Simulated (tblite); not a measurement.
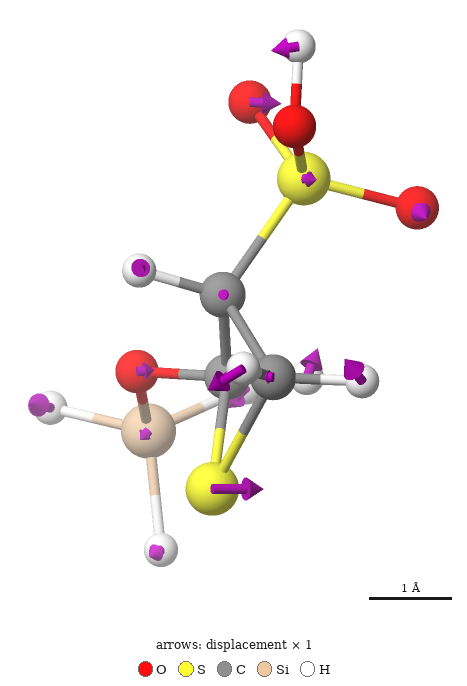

This is a relaxation of C3H8O4S2Si. The starting structure is drawn; purple arrows show the displacements, at their true length. The two geometries are superimposed by the best rigid fit.

Style: ball-and-stick. Shown from a free direction.

Method: GFN2-xTB geometry optimisation, gas phase in tblite. 

Question: What did the optimiser do to the structure, and how much energy did it gain?

Answer: The energy falls by 47.0 kJ/mol in 115 geometry steps. An S atom moves most after the best rigid fit: 0.70 Å. Largest moves by element: S 0.70 Å, H 0.59 Å, O 0.39 Å, C 0.25 Å, Si 0.16 Å. Among the contacts that change: C–O 1.432 → 1.350 Å, C–S 1.757 → 1.800 Å, C–C 1.553 → 1.512 Å, O–S 1.453 → 1.424 Å. Bond angles that change, for instance: O–Si–H 109.7° → 97.3°, C–O–Si 118.9° → 128.7°, H–Si–H 109.8° → 114.6°. Among other motions, torsion angles change about O–S by about 25°, C–C by about 20°, C–O by about 20°.

The GFN2-xTB geometry optimisation behind this (18 atoms in its input) took 1.2 s of wall time on one thread of Arm Neoverse V1, with a peak memory of 0.18 GiB. The host was shared with other jobs, which can slow a run.
